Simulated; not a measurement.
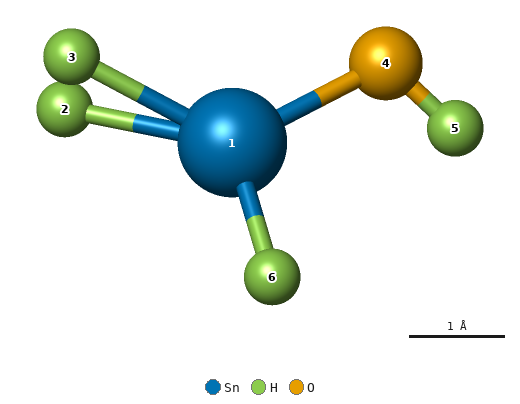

The input geometry (ball-and-stick view, seen at a tilt; atoms are numbered from 1 in the order of the input). Sticks mark near contacts. Bond lengths as drawn: H–O 1.01 Å, H–Sn 1.74 to 1.94 Å and O–Sn 1.96 Å.

# Geometry relaxation of SnH₄O (part 1 of 2)

System: SnH₄O.
Method: RKS CAM-B3LYP/def2-SVP.

The input holds or restrains some coordinates. It belongs to a series of runs on one base structure; here: pulled along the bonds that form and break, towards end B. Figures and captions count atoms from 1; the log counts them from 0 in places.

## Input
```yaml
crystal:
  periodic: [false, false, false]
  atoms:
    - { symbol: Sn, position_ang: [0.0, 0.0, 0.0] }
    - { symbol: H, position_ang: [1.2376, 0.0, 1.4939] }
    - { symbol: H, position_ang: [1.8209, 0.0, 0.6694] }
    - { symbol: O, position_ang: [-0.9232, 1.5994, -0.6527] }
    - { symbol: H, position_ang: [-1.881, 1.3686, -0.8751] }
    - { symbol: H, position_ang: [-0.8195, -1.4198, -0.5794] }
basis:
  gaussian: { orbitals: def2-SVP }
hamiltonian:
  xc: cam_b3lyp
relax:
  f_tol: 0.15
  max_steps: 25
  restrain:
    - { distance: [1, 2], at: 0.66, k: 30.0 }
    - { distance: [0, 1], at: 2.94, k: 30.0 }
    - { distance: [0, 2], at: 2.94, k: 30.0 }
output:
  orbitals: {}
```

Run on 1 thread of Arm Neoverse V1, 24 GiB of memory available, shared host.

Command:
```bash
dft run input.yaml --threads 1 --pin off --max-ram 2048MiB --backend cpu --events-out ev --progress --plain --runs-dir out
```

## The program's output
```
The last accepted step is kept in [file] (removed where the run ends without a failure and the disk answers)
Engine: dft, aarch64-unknown-linux-gnu
Functional definition: CAM-B3LYP
  parameter alpha = 0.19
  parameter beta = 0.46
  parameter omega = 0.33/bohr
  parameter ac = 0.81
  exchange = (1 - alpha - beta)*b88_x + beta*b88_x_sr(omega) + alpha*exact_x + beta*exact_x_lr(omega)
  correlation = (1 - ac)*vwn5_c + ac*lyp_c
731 factors; integrals over basis functions are off by at most 3.6e-4 eV
214 factors; integrals over basis functions are off by at most 1.3e-6 eV
mean field evaluation 1: about -7928.4552 eV, gradient 5.5e1 eV
mean field evaluation 2: about -7880.6487 eV, gradient 1.4e2 eV
mean field evaluation 4: about -7934.7156 eV, gradient 2.1e0 eV
mean field evaluation 8: about -7934.7596 eV, gradient 2.5e-1 eV
mean field evaluation 16: about -7934.6737 eV, gradient 1.4e1 eV
mean field -7935.62263441 eV, -291.6287528563 hartree, gradient 1.6e-5 eV, S^2 0.000000; 0 other end points of the search recorded, 0 dependent functions left out
the calculation of the forces begins
reference -7935.62274279 eV, -291.6287568393 hartree; 17, 17 occupied and 43, 43 virtual orbitals, 731 factors
relax step   1: F+E_penalty+E_count = -7935.62263441 eV  Δ(F+E_penalty+E_count) = +0.000e0 eV  max|allowed force component| = 2.465e0 eV/Å  E_restraint = 31.83746104 eV  max|allowed force component, restraints' pulls added| = 4.544e1 eV/Å  Δτ_max = 0.0000 Å  (65 SCF iters, accepted)
  distance H 1 - H 2 = 1.0100 Å
  distance Sn 0 - H 1 = 1.9399 Å
  distance Sn 0 - H 2 = 1.9400 Å
these checks for a lower state are left out or cut short: starts, cluster_reference, orbital_swaps, neighbouring_geometries, increment
731 factors; integrals over basis functions are off by at most 4.2e-4 eV
214 factors; integrals over basis functions are off by at most 1.6e-6 eV
mean field evaluation 32: about -7935.9185 eV, gradient 1.5e-2 eV
mean field -7935.91671674 eV, -291.6395601828 hartree, gradient 1.3e-5 eV, S^2 0.000000; 0 other end points of the search recorded, 0 dependent functions left out
[... from here on the field's lines of each further geometry are left out, up to the last ...]
relax step   2: F+E_penalty+E_count = -7935.91671674 eV  Δ(F+E_penalty+E_count) = -2.941e-1 eV  max|allowed force component| = 5.364e0 eV/Å  E_restraint = 17.00260167 eV  max|allowed force component, restraints' pulls added| = 3.239e1 eV/Å  Δτ_max = 0.1951 Å  (58 SCF iters, accepted)
relax step   3: F+E_penalty+E_count = -7936.69776071 eV  Δ(F+E_penalty+E_count) = -7.810e-1 eV  max|allowed force component| = 5.570e0 eV/Å  E_restraint = 5.30116946 eV  max|allowed force component, restraints' pulls added| = 1.400e1 eV/Å  Δτ_max = 0.1948 Å  (31 SCF iters, accepted)
relax step   4: F+E_penalty+E_count = -7937.56850419 eV  Δ(F+E_penalty+E_count) = -8.707e-1 eV  max|allowed force component| = 5.415e0 eV/Å  E_restraint = 0.50940779 eV  max|allowed force component, restraints' pulls added| = 3.417e0 eV/Å  Δτ_max = 0.1946 Å  (30 SCF iters, accepted)
relax step   5: F+E_penalty+E_count = -7938.91588156 eV  Δ(F+E_penalty+E_count) = -1.347e0 eV  max|allowed force component| = 2.578e0 eV/Å  E_restraint = 0.14117215 eV  max|allowed force component, restraints' pulls added| = 2.643e0 eV/Å  Δτ_max = 0.1945 Å  (31 SCF iters, accepted)
relax step   6: F+E_penalty+E_count = -7939.43776248 eV  Δ(F+E_penalty+E_count) = -5.219e-1 eV  max|allowed force component| = 7.932e-1 eV/Å  E_restraint = 0.15526084 eV  max|allowed force component, restraints' pulls added| = 2.197e0 eV/Å  Δτ_max = 0.1947 Å  (31 SCF iters, accepted)
relax step   7: F+E_penalty+E_count = -7939.49731674 eV  Δ(F+E_penalty+E_count) = -5.955e-2 eV  max|allowed force component| = 1.028e0 eV/Å  E_restraint = 0.09238553 eV  max|allowed force component, restraints' pulls added| = 1.196e0 eV/Å  Δτ_max = 0.2000 Å  (31 SCF iters, accepted)
relax step   8: F+E_penalty+E_count = -7939.51454629 eV  Δ(F+E_penalty+E_count) = -1.723e-2 eV  max|allowed force component| = 1.392e0 eV/Å  E_restraint = 0.05755433 eV  max|allowed force component, restraints' pulls added| = 3.394e-1 eV/Å  Δτ_max = 0.1297 Å  (31 SCF iters, accepted)
relax step   9: F+E_penalty+E_count = -7939.57369735 eV  Δ(F+E_penalty+E_count) = -5.915e-2 eV  max|allowed force component| = 1.425e0 eV/Å  E_restraint = 0.05010671 eV  max|allowed force component, restraints' pulls added| = 2.767e-1 eV/Å  Δτ_max = 0.1999 Å  (30 SCF iters, accepted)
relax step  10: F+E_penalty+E_count = -7939.59013937 eV  Δ(F+E_penalty+E_count) = -1.644e-2 eV  max|allowed force component| = 1.875e0 eV/Å  E_restraint = 0.09927337 eV  max|allowed force component, restraints' pulls added| = 1.875e0 eV/Å  Δτ_max = 0.1951 Å  (29 SCF iters, rejected (line search))
relax step  11: F+E_penalty+E_count = -7939.60716499 eV  Δ(F+E_penalty+E_count) = -3.347e-2 eV  max|allowed force component| = 1.348e0 eV/Å  E_restraint = 0.05316935 eV  max|allowed force component, restraints' pulls added| = 2.286e-1 eV/Å  Δτ_max = 0.0973 Å  (31 SCF iters, accepted)
relax step  12: F+E_penalty+E_count = -7939.64016991 eV  Δ(F+E_penalty+E_count) = -3.300e-2 eV  max|allowed force component| = 1.284e0 eV/Å  E_restraint = 0.05709270 eV  max|allowed force component, restraints' pulls added| = 3.285e-1 eV/Å  Δτ_max = 0.0987 Å  (29 SCF iters, accepted)
relax step  13: F+E_penalty+E_count = -7939.67269612 eV  Δ(F+E_penalty+E_count) = -3.253e-2 eV  max|allowed force component| = 1.326e0 eV/Å  E_restraint = 0.05640421 eV  max|allowed force component, restraints' pulls added| = 2.645e-1 eV/Å  Δτ_max = 0.1499 Å  (29 SCF iters, accepted)
relax step  14: F+E_penalty+E_count = -7939.71128546 eV  Δ(F+E_penalty+E_count) = -3.859e-2 eV  max|allowed force component| = 1.290e0 eV/Å  E_restraint = 0.05718804 eV  max|allowed force component, restraints' pulls added| = 1.164e-1 eV/Å  Δτ_max = 0.2000 Å  (29 SCF iters, accepted)
relax step  15: F+E_penalty+E_count = -7939.72472162 eV  Δ(F+E_penalty+E_count) = -1.344e-2 eV  max|allowed force component| = 9.030e-1 eV/Å  E_restraint = 0.07776326 eV  max|allowed force component, restraints' pulls added| = 6.491e-1 eV/Å  Δτ_max = 0.1912 Å  (29 SCF iters, rejected (line search))
relax step  16: F+E_penalty+E_count = -7939.71274396 eV  Δ(F+E_penalty+E_count) = -1.459e-3 eV  max|allowed force component| = 1.376e0 eV/Å  E_restraint = 0.05285523 eV  max|allowed force component, restraints' pulls added| = 1.569e-1 eV/Å  Δτ_max = 0.0923 Å  (27 SCF iters, accepted)
the calculation of the forces begins
reference -7939.71573500 eV, -291.7791715287 hartree; 17, 17 occupied and 43, 43 virtual orbitals, 731 factors
relax step  17: F+E_penalty+E_count = -7939.71563373 eV  Δ(F+E_penalty+E_count) = -2.890e-3 eV  max|allowed force component| = 1.328e0 eV/Å  E_restraint = 0.05413578 eV  max|allowed force component, restraints' pulls added| = 1.788e-2 eV/Å  Δτ_max = 0.0197 Å  (25 SCF iters, accepted)
  distance H 1 - H 2 = 0.7201 Å
  distance Sn 0 - H 1 = 2.9399 Å
  distance Sn 0 - H 2 = 2.9404 Å
```

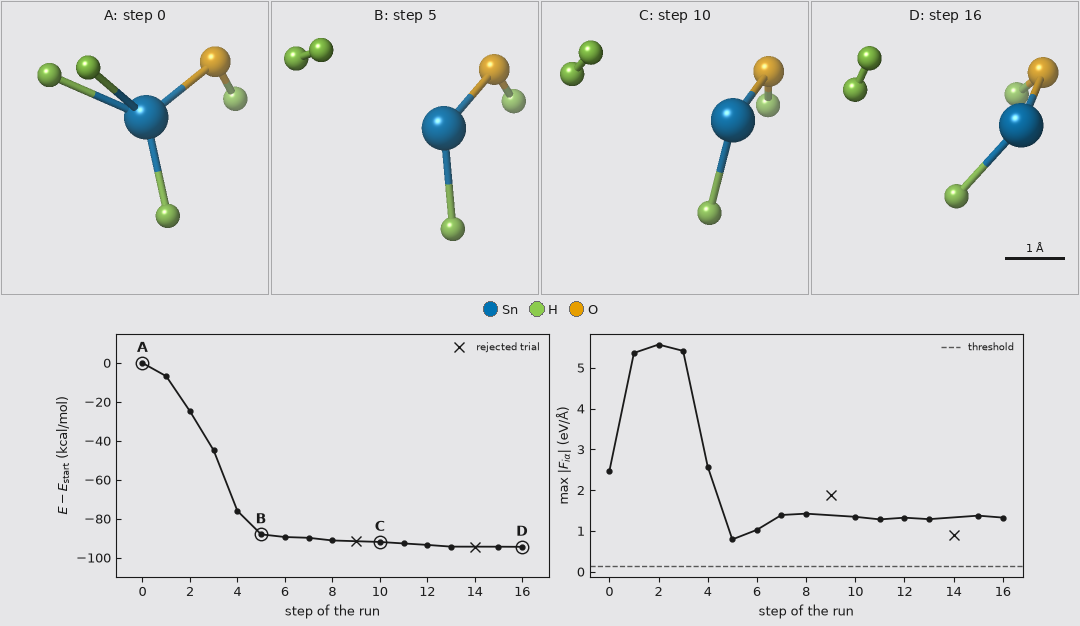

Frames of the restrained relaxation (ball-and-stick view, seen at a tilt) above the curves, on which the letters mark them (the first geometry is step 0 here and step 1 in the log).

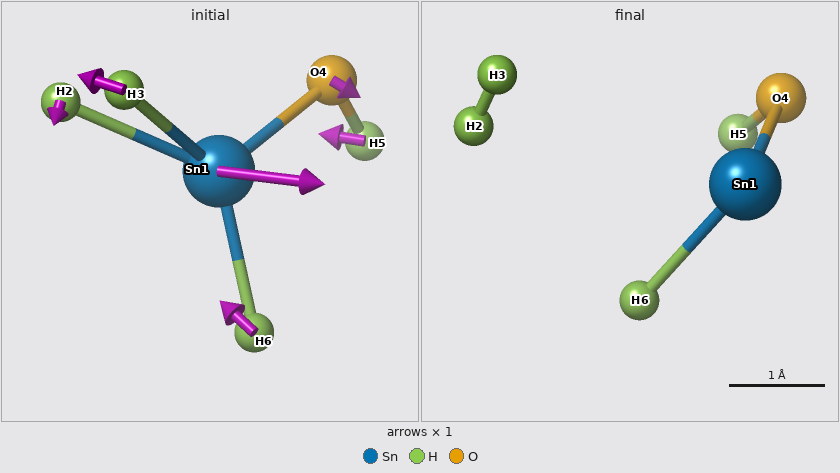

Before (left) and after (right) the restrained relaxation, at one scale (ball-and-stick view, seen at a tilt). The pink arrows give the displacements, at true length. After 16 geometry steps the energy has fallen by 94.4 kcal/mol. The largest force component goes from 2.5 to 1.3 eV/Å. The line search rejected the trial steps at points 9, 14 (counted from 0) and went back. Sn1 moves most after the best rigid fit: 1.22 Å. By element the largest moves are Sn 1.22 Å, H 0.58 Å, O 0.36 Å. Among the contacts that change: Sn1–H2 1.940 → 2.940 Å, H2–H3 1.010 → 0.720 Å, Sn1–H6 1.739 → 1.799 Å, O4–H5 1.010 → 0.965 Å. New bonds form: H2–H3 (1.01 → 0.72 Å). Bonds break: Sn1–H2 (1.94 → 2.94 Å), Sn1–H3 (1.94 → 2.94 Å). Among the angles that change: O4–Sn1–H6 109.5° → 94.8°, Sn1–O4–H5 109.5° → 115.1°. (Atoms are counted from 1 in the order of the input.)

```
731 factors; integrals over basis functions are off by at most 4.7e-4 eV
214 factors; integrals over basis functions are off by at most 2.6e-6 eV
mean field -7939.71563373 eV, -291.7791678069 hartree, gradient 8.1e-5 eV, S^2 0.000000; 1 other end points of the search recorded, 0 dependent functions left out
the calculation of the forces begins
reference -7939.71573500 eV, -291.7791715287 hartree; 17, 17 occupied and 43, 43 virtual orbitals, 731 factors
Total energy: -7939.71573500 eV, -291.7791715287 hartree
Atom 0 at     0.130984    -0.038418    -1.216173 Å, force    -0.013665     0.001996     0.002339 eV/Å
Atom 1 at     1.252320    -0.251119     1.493108 Å, force    -1.328169    -1.000282     0.702673 eV/Å
Atom 2 at     1.780996     0.147800     1.210491 Å, force     1.326449     1.005059    -0.703201 eV/Å
Atom 3 at    -1.115488     1.498342    -0.961850 Å, force     0.010407    -0.017885     0.006270 eV/Å
Atom 4 at    -1.851466     1.332756    -0.359440 Å, force     0.000719     0.006687    -0.001279 eV/Å
Atom 5 at    -0.762547    -1.141160    -0.110036 Å, force     0.004260     0.004425    -0.006800 eV/Å
Dipole moment:     0.063605    -0.246606     0.136068 e Å
```

Run time: the CAM-B3LYP/def2-SVP relaxation behind this (6 atoms in its input) took 43 s of wall time on one thread of Arm Neoverse V1. The machine was shared, so the time is rough. The program was a development build.
